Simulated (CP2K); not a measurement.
**PM6 run of C2F3O (SMILES O=[C]C(F)(F)F)**

Aim: the energy difference between two shapes of C2F3O at PM6, from 2 runs. 

The calculation is run with CP2K 2026.2.

2 further runs of the same task are left out: 1 that didn't finish, 1 set aside as unsound or not needed.

### 1 The structure to begin with

C2F3O has 6 atoms, charge 0, and is taken as a doublet. As SMILES, `O=[C]C(F)(F)F`. The shape is that of a GFN2-xTB optimisation.

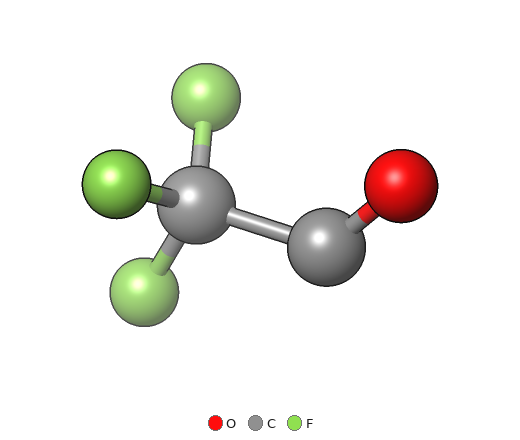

The structure, seen from a chosen angle (oxygen red, carbon grey, fluorine green).

### 2 The energy at PM6

Contents of run.inp:

```
&GLOBAL
 PROJECT_NAME run
 RUN_TYPE ENERGY
 PRINT_LEVEL MEDIUM
&END GLOBAL

&FORCE_EVAL
 METHOD QUICKSTEP
 &DFT
  MULTIPLICITY 2
  UNRESTRICTED_KOHN_SHAM T
  # Quickstep
  &QS
   METHOD PM6
   EPS_DEFAULT 1.0E-10
   &SE
    &COULOMB
     CUTOFF [angstrom] 50
     RC_RANGE [angstrom] 0
    &END COULOMB
    &EXCHANGE
     CUTOFF [angstrom] 50
     RC_RANGE [angstrom] 0
    &END EXCHANGE
   &END SE
  &END QS
  &POISSON
   PERIODIC NONE
   POISSON_SOLVER ANALYTIC
  &END POISSON
  &SCF
   SCF_GUESS ATOMIC
   EPS_SCF 1.0E-06
   MAX_SCF 150
   ADDED_MOS 4
   &DIAGONALIZATION
    ALGORITHM STANDARD
   &END DIAGONALIZATION
   &MIXING
    METHOD DIRECT_P_MIXING
    ALPHA 0.4
   &END MIXING
  &END SCF
  # extra output
  &PRINT
   &MOMENTS
    PERIODIC F
    REFERENCE COM
    MAX_MOMENT 1
   &END MOMENTS
   &MO ON
    ENERGIES T
    OCCUPATION_NUMBERS T
    NDIGITS 6
    &EACH
     QS_SCF 0
    &END EACH
    ADD_LAST NUMERIC
   &END MO
   &HIRSHFELD OFF
   &END HIRSHFELD
  &END PRINT
 &END DFT
 # structure
 &SUBSYS
  &CELL
   ABC 18.1 18.9 18.4
   PERIODIC NONE
  &END CELL
  &COORD
   SCALED T
   O    0.51833122   0.42429233   0.56515652
   C    0.48009199   0.45244365   0.52252609
   C    0.48908591   0.52679074   0.48941793
   F    0.44249696   0.53805635   0.43484348
   F    0.55750304   0.53654630   0.46393859
   F    0.47607155   0.57570767   0.54017717
  &END COORD
 &END SUBSYS
&END FORCE_EVAL
```

Started as:

```console
$ OMP_NUM_THREADS=1 cp2k.psmp -i run.inp -o run.out
```

The log of the run:

```text
CP2K| version string:                                       CP2K version 2026.2
[...]
 GLOBAL| Method name                                                        CP2K
[...]
 GLOBAL| Run type                                                         ENERGY
[...]
                             - Atoms:                                          6
[...]
                             - Spherical basis functions:                     24
[...]
 Number of electrons:                                                         18
[...]
     1 P_Mix/Diag. 0.40E+00    0.0     0.33454015       -66.1627487190 -6.62E+01
[...]
    23 DIIS/Diag.  0.25E-06    0.0     0.00000052       -71.6155766381 -5.56E-12
  *** SCF run converged in    23 steps ***
  Core-core repulsion energy [eV]:                           3062.12479969091055
  Core Hamiltonian energy [eV]:                             -3242.71464707822270
  Two-electron integral energy [eV]:                        -3536.33819724179421
  Electronic energy [eV]:                                   -5010.88374569912048
  Total energy [eV]:                                        -1948.75894600820948
  Atomic reference energy [eV]:                              1941.86427844498508
  Heat of formation [kcal/mol]:                              -158.99482372390926
[...]
 SE_DIPOLE| Moment [Debye]          0.11248005       0.38288803      -0.09773631
 SE_DIPOLE| Derivative [a.u.]       0.00000000       0.00000000       0.00000000
 ENERGY| Total FORCE_EVAL ( QS ) energy [hartree]            -71.615576638109005
[...]
```

Wall time 1.5 s (1 thread of Intel Xeon Platinum 8259CL at 2.50GHz (Skylake/Cascade Lake), shared host); peak memory 0.18 GiB.

### 3 The distorted shape

Contents of mol.inp:

```
&GLOBAL
   PROJECT mol
   RUN_TYPE ENERGY
   PRINT_LEVEL MEDIUM
&END GLOBAL
&FORCE_EVAL
   METHOD QUICKSTEP
   &DFT
      MULTIPLICITY 2
      LSD T
      &QS
         METHOD PM6
         EPS_DEFAULT 1.0E-10
         &SE
            &COULOMB
               CUTOFF [angstrom] 50
               RC_RANGE [angstrom] 0
            &END COULOMB
            &EXCHANGE
               CUTOFF [angstrom] 50
               RC_RANGE [angstrom] 0
            &END EXCHANGE
         &END SE
      &END QS
      &POISSON
         PERIODIC NONE
         POISSON_SOLVER ANALYTIC
      &END POISSON
      &SCF
         SCF_GUESS ATOMIC
         EPS_SCF 1.0E-06
         MAX_SCF 150
         ADDED_MOS 4
         &DIAGONALIZATION
            ALGORITHM STANDARD
         &END DIAGONALIZATION
         &MIXING
            METHOD DIRECT_P_MIXING
            ALPHA 0.4
         &END MIXING
      &END SCF
      &PRINT
         &MOMENTS
            PERIODIC F
            REFERENCE COM
            MAX_MOMENT 1
         &END MOMENTS
         &MO ON
            ENERGIES T
            OCCUPATION_NUMBERS T
            NDIGITS 6
            &EACH
               QS_SCF 0
            &END EACH
            ADD_LAST NUMERIC
         &END MO
         &HIRSHFELD OFF
         &END HIRSHFELD
      &END PRINT
   &END DFT
   &SUBSYS
      &CELL
         ABC 18.2 19 18.3
         PERIODIC NONE
      &END CELL
      &COORD
         SCALED T
         O    0.51506159   0.42068266   0.56298773
         C    0.48077846   0.46102787   0.51777161
         C    0.49098143   0.52492292   0.48163560
         F    0.43903951   0.53327197   0.43701227
         F    0.56096049   0.53530982   0.45595036
         F    0.47286731   0.57931734   0.54007861
      &END COORD
   &END SUBSYS
&END FORCE_EVAL
```

Started as:

```console
$ OMP_NUM_THREADS=1 cp2k.psmp -i mol.inp -o mol.out
```

The log of the run:

```text
CP2K| version string:                                       CP2K version 2026.2
[...]
 GLOBAL| Method name                                                        CP2K
[...]
 GLOBAL| Run type                                                         ENERGY
[...]
                             - Atoms:                                          6
[...]
                             - Spherical basis functions:                     24
[...]
 Number of electrons:                                                         18
[...]
     1 P_Mix/Diag. 0.40E+00    0.0     0.36952976       -66.2986102780 -6.63E+01
[...]
    37 DIIS/Diag.  0.12E-06    0.0     0.00000050       -71.5537499200  7.39E-13
  *** SCF run converged in    37 steps ***
  Core-core repulsion energy [eV]:                           3014.57601297957399
  Core Hamiltonian energy [eV]:                             -3234.62169226746846
  Two-electron integral energy [eV]:                        -3454.06175232448686
  Electronic energy [eV]:                                   -4961.65256842971212
  Total energy [eV]:                                        -1947.07655545013813
  Atomic reference energy [eV]:                              1941.86427844498508
  Heat of formation [kcal/mol]:                              -120.19797271370047
[...]
 SE_DIPOLE| Moment [Debye]         -0.18552717       0.05625106       0.86591263
 SE_DIPOLE| Derivative [a.u.]       0.00000000       0.00000000       0.00000000
 ENERGY| Total FORCE_EVAL ( QS ) energy [hartree]            -71.553749920036154
[...]
```

Run time: 1.2 s. Hardware: 1 thread of Intel Xeon Platinum 8259CL at 2.50GHz (Skylake/Cascade Lake), shared host; peak memory 0.19 GiB.

### 4 Outcome

Level: PM6.

```
                                           quantity            value
                          first shape: total energy     -71.61558 Eh
                         first shape: dipole moment           0.41 D
    first shape: HOMO energy (highest over α and β)        -10.47 eV
     first shape: LUMO energy (lowest over α and β)         -1.35 eV
                     first shape: heat of formation  -159.0 kcal/mol
                      distorted shape: total energy     -71.55375 Eh
                     distorted shape: dipole moment           0.89 D
distorted shape: HOMO energy (highest over α and β)        -10.56 eV
 distorted shape: LUMO energy (lowest over α and β)         -1.72 eV
                 distorted shape: heat of formation  -120.2 kcal/mol
             energy change with the atoms displaced         1.682 eV
```

With the atoms displaced the energy rises by 1.68 eV (162 kJ/mol). The first shape isn't relaxed at this level, so the change isn't measured from a minimum.
